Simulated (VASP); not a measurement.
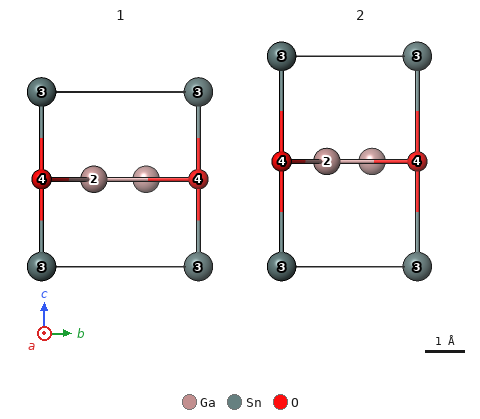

Two geometries of solid Ga2SnO (a generated structure, set up in P6/mmm), drawn at one scale. One is the start of a relaxation, the other its converged end. The picture is a ball-and-stick view of the cell of the calculation, seen along the a axis.

Level of theory: Kohn-Sham DFT of a periodic cell, PBE, VASP PAW PBE potentials, recommended (VASP). Set-up: plane-wave cutoff 520 eV; k-point mesh 4 × 4 × 3; occupations gaussian; smearing width 0.15 eV; no spin polarisation.

**Which geometry has the lower energy?**

Structure 1 is the relaxed one. The run lets cell and atoms move. The atoms keep their places relative to the cell (all moves are under 0.005 Å). Cell: a = b 4.061 → 4.692 Å (+15.5 %), c 5.450 → 4.525 Å (−17.0 %). Volume +10.8 %. Some distances before and after: O–Sn 2.725 → 2.263 Å, Ga–O 2.345 → 2.709 Å, Ga–Ga 2.345 → 2.709 Å. The space group stays P6/mmm (No. 191). After 15 geometry steps the energy has fallen by 1.144 eV per cell of the calculation. All forces vanish by symmetry, so only the cell relaxes. Pressure: 9.64 GPa at the start and 0.12 GPa at the end. The volume changes by over a tenth within one run on a fixed set of plane waves, so the end point should be relaxed again from the new cell.

Limits of the set-up: without a dispersion correction the spacing of layers or molecules that only dispersion holds together is unreliable.

Time and hardware: the PBE cell relaxation behind this (4 atoms in its input) took 86 s of wall time on one MPI rank of Intel Xeon Platinum 8488C (Sapphire Rapids). Launch command: `mpirun -np 1 vasp_std > vasp.out`. The host was shared with other jobs.
